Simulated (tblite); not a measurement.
## Geometry relaxation of CH₇O₂PSi₂ (part 1 of 4)

- system: CH₇O₂PSi₂
- method: GFN2-xTB geometry optimisation, gas phase (tblite 0.8.0)

It belongs to a series of runs on one base structure; here: H on Si replaced by OCHO.

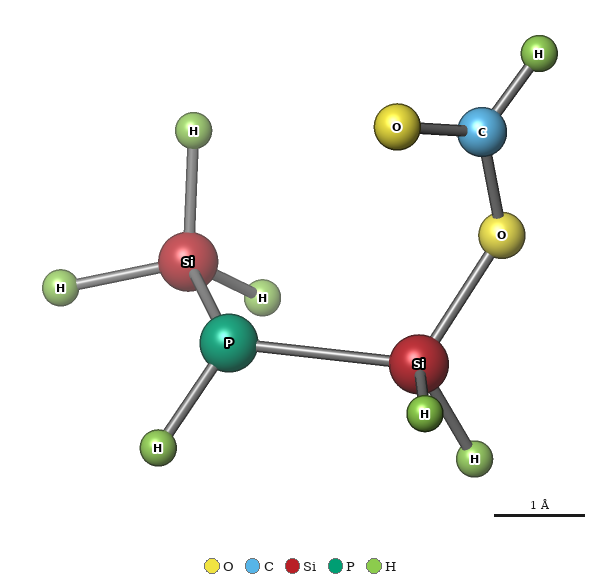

Figure 1. The starting structure (ball-and-stick view, seen at a tilt). Bond lengths as drawn: C–H 1.10 Å, C–O 1.27 to 1.36 Å, H–P 1.45 Å, H–Si 1.45 to 1.49 Å, O–Si 1.72 Å and P–Si 2.17 to 2.19 Å.

## Input file
```
{"job": {"kind": "relax", "xc": "GFN2-xTB", "basis": "xTB"}, "charge": 0, "multiplicity": 1}
O      2.050200     0.503800     1.716500
C      2.255200     1.126400     0.627400
O      1.853000     0.566200    -0.540500
Si     1.018400    -0.932700    -0.714600
P     -0.881100    -1.050700     0.373000
Si    -2.296100     0.552900    -0.015400
H      2.779900     2.092200     0.649100
H      1.852500    -2.070200    -0.223400
H      0.842600    -1.229100    -2.157100
H     -1.477100    -2.369200     0.360800
H     -1.967300     1.713800     0.834500
H     -2.396300     0.994100    -1.389800
H     -3.638300     0.103100     0.461700
```

The first line tells a small driver script what to run in tblite; the rest is the geometry in Å.

Machine: 1 CPU thread, shared host.

Launched with:
```bash
OMP_NUM_THREADS=1 python <driver script> task.json out
```

## Log
```
step      E/eV     max force
  0    -539.70242    5.248
  1    -539.91522    5.706
  2    -540.12796    1.140
  3    -540.21179    1.109
  4    -540.52956    1.128
  5    -540.62140    1.081
  6    -540.68530    0.668
  7    -540.71695    0.381
  8    -540.73102    0.365
  9    -540.74257    0.264
 10    -540.75044    0.188
 11    -540.75566    0.192
 12    -540.76276    0.204
 13    -540.77122    0.246
 14    -540.77836    0.215
 15    -540.78265    0.130
 16    -540.78536    0.145
 17    -540.78754    0.135
 18    -540.78998    0.154
 19    -540.79285    0.155
 20    -540.79582    0.159
 21    -540.79829    0.123
 22    -540.79976    0.082
 23    -540.80045    0.056
 24    -540.80087    0.053
 25    -540.80135    0.061
 26    -540.80212    0.103
 27    -540.80320    0.120
 28    -540.80426    0.089
 29    -540.80501    0.066
 30    -540.80554    0.078
 31    -540.80619    0.117
 32    -540.80736    0.155
 33    -540.80909    0.155
 34    -540.81102    0.132
 35    -540.81252    0.103
 36    -540.81340    0.074
 37    -540.81392    0.066
 38    -540.81435    0.061
 39    -540.81478    0.065
 40    -540.81537    0.097
 41    -540.81622    0.107
 42    -540.81720    0.083
 43    -540.81791    0.062
 44    -540.81830    0.054
 45    -540.81858    0.056
 46    -540.81885    0.050
 47    -540.81905    0.031
 48    -540.81920    0.037
 49    -540.81937    0.040
 50    -540.81968    0.067
 51    -540.82022    0.091
 52    -540.82094    0.081
 53    -540.82150    0.047
 54    -540.82181    0.050
 55    -540.82206    0.051
 56    -540.82253    0.078
 57    -540.82344    0.099
 58    -540.82486    0.119
 59    -540.82624    0.106
 60    -540.82718    0.066
 61    -540.82771    0.058
 62    -540.82820    0.066
 63    -540.82909    0.085
 64    -540.83057    0.158
 65    -540.83205    0.219
 66    -540.83400    0.178
 67    -540.83547    0.103
 68    -540.83709    0.098
 69    -540.83803    0.128
 70    -540.84048    0.206
 71    -540.84290    0.417
 72    -540.84775    0.392
 73    -540.85420    0.515
 74    -540.86554    0.156
 75    -540.86550    0.910
 76    -540.87197    0.200
 77    -540.87530    0.159
 78    -540.88610    0.341
 79    -540.89034    0.138
 80    -540.89265    0.247
 81    -540.89367    0.309
 82    -540.89441    0.070
 83    -540.89477    0.051
 84    -540.89522    0.092
 85    -540.89588    0.127
 86    -540.89695    0.174
 87    -540.89821    0.179
 88    -540.89919    0.146
 89    -540.89975    0.083
 90    -540.90018    0.065
 91    -540.90074    0.098
 92    -540.90163    0.116
 93    -540.90298    0.134
 94    -540.90484    0.113
 95    -540.90702    0.100
 96    -540.90869    0.097
 97    -540.90849    0.449
 98    -540.90993    0.093
 99    -540.91051    0.082
100    -540.91129    0.063
101    -540.91413    0.097
102    -540.91562    0.128
103    -540.91795    0.112
104    -540.91981    0.119
105    -540.92099    0.244
106    -540.92203    0.104
107    -540.92284    0.086
108    -540.92393    0.104
109    -540.92450    0.105
110    -540.92554    0.093
111    -540.92635    0.070
112    -540.92705    0.060
113    -540.92746    0.071
114    -540.92773    0.060
115    -540.92802    0.053
116    -540.92840    0.046
117    -540.92903    0.059
118    -540.92937    0.080
119    -540.92965    0.069
120    -540.92979    0.051
121    -540.92993    0.039
122    -540.93015    0.038
123    -540.93040    0.046
124    -540.93064    0.043
125    -540.93079    0.036
126    -540.93087    0.022
127    -540.93091    0.036
128    -540.93094    0.015
129    -540.93095    0.006
```

## Trajectory as extended XYZ (Å, eV, eV/Å), 62 of the 130 frames kept, from step=0 to step=129
```
13
Properties=species:S:1:pos:R:3:forces:R:3 step=0 energy=-539.70242
O     2.0502    0.5038    1.7165    0.8320   2.5340  -3.9200
C     2.2552    1.1264    0.6274   -1.6070  -4.0050   2.9870
O     1.8530    0.5662   -0.5405    0.1510   0.5920   1.1190
Si    1.0184   -0.9327   -0.7146    0.6530  -0.6600  -0.1890
P    -0.8811   -1.0507    0.3730    0.0430  -0.8550   1.4650
Si   -2.2961    0.5529   -0.0154   -1.1590   0.2700   0.4160
H     2.7799    2.0922    0.6491   -0.2720  -0.3080  -0.6670
H     1.8525   -2.0702   -0.2234   -0.1470   0.6080   0.0220
H     0.8426   -1.2291   -2.1571    0.2980   0.6560   0.1750
H    -1.4771   -2.3692    0.3608    0.5790   1.2160  -0.6310
H    -1.9673    1.7138    0.8345    0.1820  -0.1830  -0.1500
H    -2.3963    0.9941   -1.3898   -0.0060   0.1120  -0.3940
H    -3.6383    0.1031    0.4617    0.4530   0.0240  -0.2350
13
Properties=species:S:1:pos:R:3:forces:R:3 step=2 energy=-540.12796
O     2.0572    0.5254    1.6908    0.0670   0.2460  -0.3860
C     2.2349    1.0783    0.6377   -0.1030  -0.4570   0.7290
O     1.8527    0.5738   -0.5191   -0.3560  -0.3290  -0.1030
Si    1.0324   -0.9448   -0.7187    0.0500  -0.1690   0.0770
P    -0.8790   -1.0670    0.4078    0.2820   0.1100   1.0980
Si   -2.3204    0.5580   -0.0072   -0.2850   0.0100   0.0460
H     2.7704    2.0794    0.6316   -0.4940  -0.7450  -0.7070
H     1.8501   -2.0569   -0.2221    0.1000   0.2960   0.1290
H     0.8498   -1.2131   -2.1533    0.2700   0.5950   0.0360
H    -1.4640   -2.3416    0.3450    0.3160   0.6410  -0.6290
H    -1.9627    1.7097    0.8313    0.1630  -0.1030  -0.0800
H    -2.3964    0.9963   -1.3982    0.0000   0.0080  -0.1360
H    -3.6294    0.1030    0.4567   -0.0090  -0.1040  -0.0750
13
Properties=species:S:1:pos:R:3:forces:R:3 step=4 energy=-540.52956
O     2.0552    0.5219    1.7143    0.0060  -0.1370  -0.1220
C     2.2141    1.0233    0.6422   -0.5770  -0.6740   0.0980
O     1.8051    0.5316   -0.5108   -0.1380  -0.3550   0.0310
Si    1.0388   -0.9661   -0.7086   -1.0090   0.3130   0.3960
P    -0.8347   -1.0461    0.5784    0.3250   0.8790   0.1440
Si   -2.3598    0.5595   -0.0011    1.0660  -0.1980  -0.2730
H     2.7032    1.9802    0.5238    0.3240   0.5840  -0.3120
H     1.8672   -2.0142   -0.2007    0.4950  -0.3710   0.2800
H     0.8907   -1.1214   -2.1476    0.0950   0.3480  -0.1080
H    -1.4167   -2.2449    0.2463   -0.0140   0.0020  -0.4840
H    -1.9380    1.6939    0.8187    0.0180   0.0490  -0.0190
H    -2.3965    0.9968   -1.4181   -0.0080  -0.1850   0.2540
H    -3.6330    0.0860    0.4456   -0.5820  -0.2550   0.1140
13
Properties=species:S:1:pos:R:3:forces:R:3 step=6 energy=-540.68530
O     2.0522    0.5091    1.7271   -0.0790  -0.2300  -0.0620
C     2.1849    0.9793    0.6422   -0.0530   0.2830  -0.2710
O     1.7728    0.4942   -0.5046   -0.0590  -0.1310   0.1040
Si    1.0000   -0.9730   -0.6856   -0.5360  -0.2800   0.2840
P    -0.8028   -1.0094    0.6718   -0.1360   0.1700  -0.4380
Si   -2.3415    0.5502   -0.0043    0.4410  -0.3030   0.1000
H     2.6777    1.9456    0.4529    0.1520   0.1830   0.0840
H     1.8953   -2.0037   -0.1788    0.0860  -0.0860   0.0330
H     0.9168   -1.0554   -2.1467   -0.0250   0.1960   0.1260
H    -1.3863   -2.1810    0.1742    0.1230   0.3130  -0.0730
H    -1.9240    1.6884    0.8108   -0.0410   0.1220  -0.0110
H    -2.3966    0.9883   -1.4184    0.0360  -0.2190   0.2210
H    -3.6529    0.0679    0.4416    0.0920  -0.0180  -0.0970
13
Properties=species:S:1:pos:R:3:forces:R:3 step=8 energy=-540.73102
O     2.0485    0.4985    1.7190   -0.0420  -0.0080  -0.1460
C     2.1758    0.9818    0.6357    0.0570   0.1300  -0.1130
O     1.7631    0.4797   -0.5002   -0.1160  -0.0360  -0.0100
Si    0.9676   -0.9864   -0.6679    0.2240  -0.1850  -0.0060
P    -0.8044   -0.9931    0.6662   -0.1320  -0.0960  -0.0390
Si   -2.3147    0.5348   -0.0001   -0.1340   0.0200   0.1550
H     2.6824    1.9514    0.4460   -0.0280  -0.0660   0.1170
H     1.9043   -2.0077   -0.1730   -0.1480   0.0500  -0.0400
H     0.9192   -1.0341   -2.1391   -0.0750   0.1290   0.2260
H    -1.3761   -2.1558    0.1573    0.0250   0.1830  -0.0660
H    -1.9242    1.6936    0.8085   -0.0380   0.0390  -0.0440
H    -2.3944    0.9745   -1.4062    0.0690  -0.1900   0.1030
H    -3.6514    0.0634    0.4360    0.3370   0.0300  -0.1370
13
Properties=species:S:1:pos:R:3:forces:R:3 step=11 energy=-540.75566
O     2.0427    0.4925    1.7034   -0.0090   0.0160  -0.0060
C     2.1696    0.9825    0.6223   -0.0380  -0.0910   0.0170
O     1.7446    0.4690   -0.5017    0.0260   0.1490  -0.1180
Si    0.9671   -1.0045   -0.6546    0.0260   0.1510   0.0610
P    -0.8086   -0.9890    0.6737    0.0940  -0.0620   0.0780
Si   -2.3075    0.5331    0.0142    0.1130   0.1260  -0.0040
H     2.6799    1.9467    0.4449   -0.0130   0.0150   0.0050
H     1.9002   -2.0093   -0.1692    0.0210  -0.1590   0.0570
H     0.9140   -1.0032   -2.1147   -0.1030   0.0280   0.0080
H    -1.3698   -2.1232    0.1309   -0.1320  -0.0700  -0.1060
H    -1.9266    1.7012    0.8028   -0.0120   0.1120   0.0290
H    -2.3851    0.9459   -1.3911    0.0780  -0.1160  -0.0510
H    -3.6249    0.0588    0.4214   -0.0500  -0.0990   0.0310
13
Properties=species:S:1:pos:R:3:forces:R:3 step=13 energy=-540.77122
O     2.0366    0.4892    1.6910   -0.0480  -0.1360   0.0830
C     2.1640    0.9785    0.6114    0.0060   0.1280  -0.0380
O     1.7338    0.4790   -0.5161    0.1190   0.1190   0.0250
Si    0.9762   -1.0040   -0.6399   -0.1370   0.0800   0.0710
P    -0.8045   -0.9976    0.6853    0.0280  -0.0120   0.0310
Si   -2.2950    0.5465    0.0270    0.2080  -0.1300  -0.0120
H     2.6762    1.9438    0.4482    0.0050   0.0400  -0.0550
H     1.8954   -2.0266   -0.1618    0.0390  -0.0840   0.0400
H     0.8966   -0.9783   -2.0930   -0.0940  -0.0350  -0.1040
H    -1.3803   -2.1061    0.1016   -0.0990  -0.0430  -0.0700
H    -1.9305    1.7202    0.8017    0.0190   0.1960   0.0870
H    -2.3684    0.9101   -1.3855    0.0910  -0.0320  -0.1500
H    -3.6045    0.0458    0.4124   -0.1350  -0.0930   0.0910
13
Properties=species:S:1:pos:R:3:forces:R:3 step=15 energy=-540.78265
O     2.0292    0.4814    1.6796   -0.0420  -0.1050   0.0090
C     2.1609    0.9829    0.6048    0.0210   0.1210   0.0260
O     1.7330    0.4955   -0.5278    0.0800  -0.0370   0.0950
Si    0.9804   -0.9983   -0.6259   -0.0580  -0.0100  -0.0330
P    -0.8021   -1.0091    0.6915   -0.0490  -0.0470   0.0590
Si   -2.2751    0.5525    0.0374    0.0260  -0.1180   0.0050
H     2.6757    1.9476    0.4531    0.0110   0.0620  -0.0430
H     1.8907   -2.0460   -0.1552   -0.0360   0.1040  -0.0250
H     0.8740   -0.9639   -2.0799   -0.0650  -0.0600  -0.0590
H    -1.3973   -2.0980    0.0774   -0.0160   0.0460  -0.0260
H    -1.9342    1.7470    0.8054   -0.0020   0.0450  -0.0050
H    -2.3481    0.8777   -1.3883    0.1070  -0.0010  -0.0700
H    -3.5916    0.0311    0.4100    0.0220   0.0000   0.0670
13
Properties=species:S:1:pos:R:3:forces:R:3 step=17 energy=-540.78754
O     2.0252    0.4743    1.6764    0.0050   0.0410  -0.0160
C     2.1609    0.9895    0.6073    0.0040  -0.0490   0.0460
O     1.7391    0.4987   -0.5260    0.0110  -0.0680   0.0020
Si    0.9776   -0.9949   -0.6245   -0.0090   0.0140  -0.0500
P    -0.8036   -1.0157    0.6968   -0.0200  -0.0540   0.0490
Si   -2.2674    0.5480    0.0395   -0.0540   0.0350  -0.0040
H     2.6767    1.9538    0.4524   -0.0150   0.0330   0.0290
H     1.8875   -2.0452   -0.1550   -0.0450   0.1220  -0.0380
H     0.8630   -0.9657   -2.0813   -0.0500  -0.0410   0.0090
H    -1.4043   -2.0954    0.0699    0.0020   0.0490  -0.0190
H    -1.9355    1.7568    0.8059   -0.0250  -0.0920  -0.0870
H    -2.3352    0.8694   -1.3940    0.1050  -0.0250   0.0450
H    -3.5883    0.0269    0.4150    0.0910   0.0340   0.0350
13
Properties=species:S:1:pos:R:3:forces:R:3 step=19 energy=-540.79285
O     2.0202    0.4678    1.6736    0.0440   0.1430   0.0390
C     2.1606    0.9932    0.6101   -0.0010  -0.1310  -0.0160
O     1.7455    0.4962   -0.5237   -0.0220  -0.0040  -0.0830
Si    0.9710   -0.9907   -0.6248   -0.0530   0.0610   0.0000
P    -0.8059   -1.0260    0.7102    0.0230   0.0150  -0.0260
Si   -2.2605    0.5441    0.0423    0.0080   0.0590  -0.0240
H     2.6747    1.9612    0.4518   -0.0620  -0.0560   0.0900
H     1.8810   -2.0344   -0.1568    0.0100   0.0390  -0.0210
H     0.8459   -0.9673   -2.0811   -0.0460  -0.0180   0.0260
H    -1.4114   -2.0843    0.0551   -0.0060   0.0020  -0.0140
H    -1.9386    1.7618    0.7991   -0.0150  -0.0980  -0.0840
H    -2.3101    0.8553   -1.3966    0.0840  -0.0380   0.0920
H    -3.5767    0.0234    0.4230    0.0340   0.0260   0.0230
13
Properties=species:S:1:pos:R:3:forces:R:3 step=21 energy=-540.79829
O     2.0160    0.4681    1.6722    0.0270   0.0890   0.0650
C     2.1600    0.9913    0.6087   -0.0050  -0.0440  -0.0430
O     1.7500    0.4946   -0.5276   -0.0240   0.0490  -0.0440
Si    0.9606   -0.9832   -0.6229   -0.0560   0.0340   0.0280
P    -0.8079   -1.0376    0.7234    0.0190   0.0690  -0.0640
Si   -2.2495    0.5429    0.0464    0.0680  -0.0570  -0.0140
H     2.6679    1.9652    0.4582   -0.0590  -0.0940   0.0540
H     1.8735   -2.0217   -0.1597    0.0520  -0.0250  -0.0110
H     0.8205   -0.9668   -2.0759   -0.0450  -0.0010  -0.0040
H    -1.4210   -2.0687    0.0339    0.0000  -0.0350   0.0030
H    -1.9434    1.7651    0.7862    0.0320   0.0200  -0.0040
H    -2.2732    0.8316   -1.3929    0.0510  -0.0160   0.0150
H    -3.5579    0.0197    0.4323   -0.0590   0.0100   0.0180
13
Properties=species:S:1:pos:R:3:forces:R:3 step=23 energy=-540.80045
O     2.0159    0.4733    1.6744   -0.0120  -0.0040   0.0140
C     2.1599    0.9887    0.6071   -0.0230   0.0210   0.0110
O     1.7505    0.4964   -0.5312   -0.0350   0.0110   0.0270
Si    0.9555   -0.9787   -0.6219    0.0170  -0.0210  -0.0070
P    -0.8083   -1.0394    0.7237    0.0040   0.0180  -0.0160
Si   -2.2435    0.5402    0.0472    0.0030  -0.0390   0.0140
H     2.6630    1.9628    0.4644   -0.0010  -0.0170  -0.0120
H     1.8727   -2.0176   -0.1621    0.0270  -0.0020  -0.0210
H     0.8082   -0.9682   -2.0743   -0.0400   0.0080  -0.0050
H    -1.4246   -2.0659    0.0280    0.0190  -0.0220   0.0170
H    -1.9435    1.7666    0.7809    0.0440   0.0330   0.0100
H    -2.2567    0.8224   -1.3907    0.0350  -0.0070  -0.0320
H    -3.5535    0.0198    0.4367   -0.0390   0.0190   0.0000
13
Properties=species:S:1:pos:R:3:forces:R:3 step=25 energy=-540.80135
O     2.0159    0.4760    1.6775   -0.0250  -0.0250  -0.0110
C     2.1585    0.9886    0.6085   -0.0280   0.0130   0.0330
O     1.7485    0.4976   -0.5301   -0.0440  -0.0150   0.0320
Si    0.9551   -0.9782   -0.6234    0.0300  -0.0270  -0.0210
P    -0.8077   -1.0381    0.7214    0.0090  -0.0340   0.0130
Si   -2.2430    0.5371    0.0471   -0.0370   0.0480   0.0030
H     2.6615    1.9606    0.4655    0.0240   0.0340  -0.0240
H     1.8753   -2.0159   -0.1650    0.0170   0.0040  -0.0240
H     0.8031   -0.9701   -2.0759   -0.0310   0.0150   0.0060
H    -1.4236   -2.0691    0.0304    0.0260  -0.0070   0.0220
H    -1.9398    1.7671    0.7800    0.0310  -0.0190  -0.0170
H    -2.2511    0.8223   -1.3924    0.0240  -0.0180   0.0030
H    -3.5571    0.0224    0.4386    0.0040   0.0290  -0.0160
```

Time and hardware: the GFN2-xTB geometry optimisation behind this (13 atoms in its input) needed 0.72 s (wall time) on one thread of Arm Neoverse V2, with a peak memory of 0.18 GiB. The machine was shared with other jobs, which can slow a run.
